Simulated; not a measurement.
# CH5GeNO2: energies of removing a hydrogen from a Python script

Wanted for CH5GeNO2: energies of removing a hydrogen.

Computed with an electronic-structure code through its Python package. Level of theory: r2SCAN+D4/cc-pVDZ.

## (1) The system

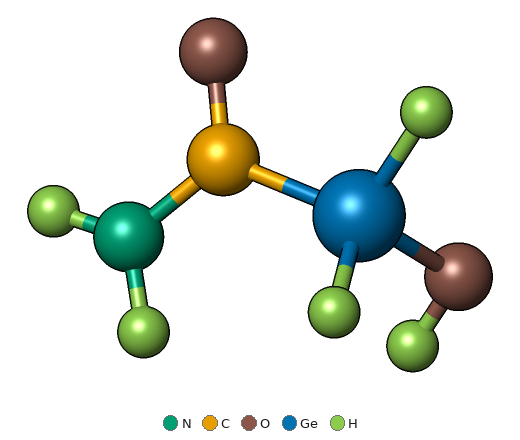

The structure that the script starts from, seen from a chosen angle (nitrogen teal, carbon amber, oxygen brown, germanium blue, hydrogen green).

Input file ch5geno2.xyz:

```xyz
10

N     1.73180    0.25720   -0.04490
C     0.66620   -0.70180   -0.10740
O     0.91670   -1.85930   -0.51530
Ge   -1.06190   -0.25930    0.37800
O    -1.91550    0.61780   -0.97320
H     1.45390    1.28700    0.25500
H     2.69100    0.07720   -0.32950
H    -1.88350   -1.55980    0.65180
H    -1.12460    0.62710    1.69960
H    -1.39090    1.46260   -1.01130
```

## (2) The script

The input, bde_ch5geno2.py:

```python
"""Cost of removing each kind of hydrogen from CH5GeNO2, fragments frozen."""

import dft as az


def energy_of(molecule, charge=0, unpaired=0):
    calc = (
        molecule.calculation()
        .basis(gaussian="cc-pVDZ")
        .functional("r2scan", dispersion="d4")
    )
    if charge:
        calc = calc.charge(charge)
    if unpaired:
        calc = calc.spin("collinear", total=unpaired)
    return calc.run(threads=1).report["free_energy_ev"]

def without(molecule, index):
    rest = az.Crystal.molecule()
    for i, site in enumerate(molecule.cartesian_sites):
        if i != index:
            rest = rest.atom(site.symbol, site.position_ang)
    return rest

system = az.Crystal.molecule_from_extxyz("ch5geno2.xyz")

whole = energy_of(system, 0)
hydrogen = energy_of(az.Crystal.molecule().atom("H", (0, 0, 0)), 0, 1)
print(f"E(molecule) = {whole:.5f} eV, E(H) = {hydrogen:.5f} eV")
for index in [6, 8, 9]:
    radical = energy_of(without(system, index), 0, 1)
    print(f"H{index}: homolysis {96.485332 * (radical + hydrogen - whole):.1f} kJ/mol")
```

## (3) The run

Run with:

```
$ python bde_ch5geno2.py
```

Standard output:

```text
E(molecule) = -63216.42182 eV, E(H) = -13.58415 eV
H6: homolysis 483.3 kJ/mol
H8: homolysis 341.8 kJ/mol
H9: homolysis 470.7 kJ/mol
```

Run time: 2.3 min. Hardware: 1 thread of Arm Neoverse V2, shared host; peak memory 0.37 GiB.

## (4) What the script built

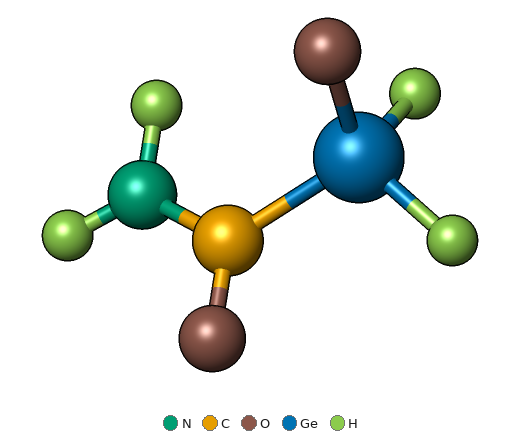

The system of run 5 as the script built it (9 atoms; nitrogen teal, carbon amber, oxygen brown, germanium blue, hydrogen green).

## (5) The engine's runs

The 5 runs, in the order started:

```tsv
run	system	unpaired or total moment	energy (eV)	<S²>	SCF cycles	CPU time (s)
1	CH5GeNO2	not set	-63216.4218	0.00	18	6.2
2	H	1	-13.5842	0.75	5	0.24
3	CH4GeNO2	1	-63197.8291	0.78	61	47
4	CH4GeNO2	1	-63199.2954	0.75	20	11
5	CH4GeNO2	1	-63197.9595	0.76	100	72
```

Totals carry meaning only in balanced differences at one level of theory.

## (6) Outcome

| quantity | value |
| --- | --- |
| weakest bond to hydrogen among those tried (homolysis) | H8 (counted from 0), 341.8 kJ/mol |
| runs compared | 5 |

Atoms are numbered as in the script, from 0. The fragments aren't relaxed and zero-point energy is left out, so these aren't bond dissociation enthalpies. All 5 runs converged, in 5 to 100 cycles. The geometry is a force-field or estimated start, not a minimum of this method, and the basis set is short of its limit. All parts are taken at fixed geometry, without zero-point energy.
